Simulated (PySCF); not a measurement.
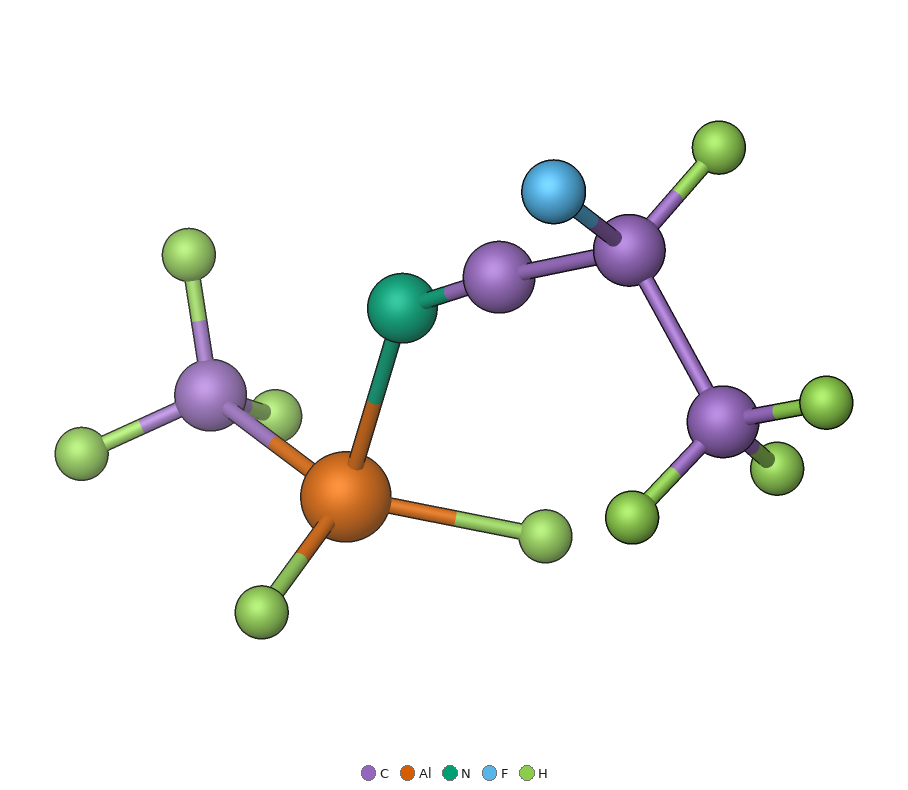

The computed structure is the end point of a GFN2-xTB optimisation. No frequency run is at hand to confirm it as a minimum. Method: CAM-B3LYP/def2-SVPD, gas phase (PySCF 2.14.0). Excitations: vertical, linear response.

Computed properties:

The species is C4H9AlFN (`[CH3][AlH2-][N+]#C[C@H](C)F`).
- dipole moment: 5.56 D
- HOMO energy (Kohn–Sham orbital): −8.60 eV
- LUMO energy (Kohn–Sham orbital): −0.63 eV
- HOMO–LUMO gap: 7.96 eV
- mean static polarisability: 86.7 bohr³
- lowest vertical singlet excitation: 5.11 eV
- its oscillator strength: 0.028
- brightest of the 8 lowest singlets: 7.19 eV
- its oscillator strength: 0.06

The geometry is semi-empirical. Around Al such bond lengths and angles can be off by a tenth of an ångström or more and by several degrees, and values that hang on the shape move with them.

Time and hardware: the TDDFT CAM-B3LYP/def2-SVPD run behind this (16 atoms in its input) took 80 s (wall time) on one thread of Arm Neoverse N1, with a peak memory of 1 GiB. The host was shared with other jobs.
